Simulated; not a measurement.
```sh
dft run in.yaml --threads 2 --pin off --events-out ev --progress --plain --max-ram 4352MiB
```

```yaml
crystal:
  periodic: [false, false, false]
  atoms:
    - {symbol: O, position_ang: [-0.001175, 0.208140, -1.313062]}
    - {symbol: C, position_ang: [0.551347, 0.557192, 0.057062]}
    - {symbol: Al, position_ang: [-0.255697, -0.847813, 1.251911]}
    - {symbol: H, position_ang: [-0.175454, 0.949532, -1.916358]}
    - {symbol: H, position_ang: [-0.772777, -0.398408, -1.228726]}
    - {symbol: H, position_ang: [0.222823, 1.576497, 0.269919]}
    - {symbol: H, position_ang: [1.630831, 0.551420, -0.087568]}
    - {symbol: H, position_ang: [0.093913, -1.103086, 2.749382]}
    - {symbol: H, position_ang: [-1.293811, -1.493484, 0.217440]}
basis:
  gaussian: {orbitals: def2-TZVPP}
total_charge: 1
hamiltonian: {xc: r2scan, dispersion: d4}
```

Describe the molecule in this file.

The species is CH6AlO(+). SMILES: `[OH2+][CH2][AlH2]`. This geometry has C1 symmetry. Coordination: 1 O trigonal pyramidal; 1 C tetrahedral; 1 Al trigonal planar.

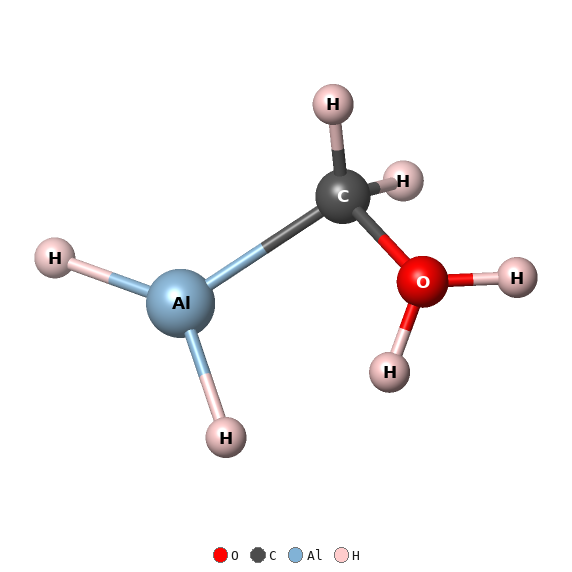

The r2SCAN-D4/def2-TZVPP run behind this (9 atoms in its input) took 3.1 s on 2 threads of Arm Neoverse V2. The host was shared, so the time is rough. The program was a development build.
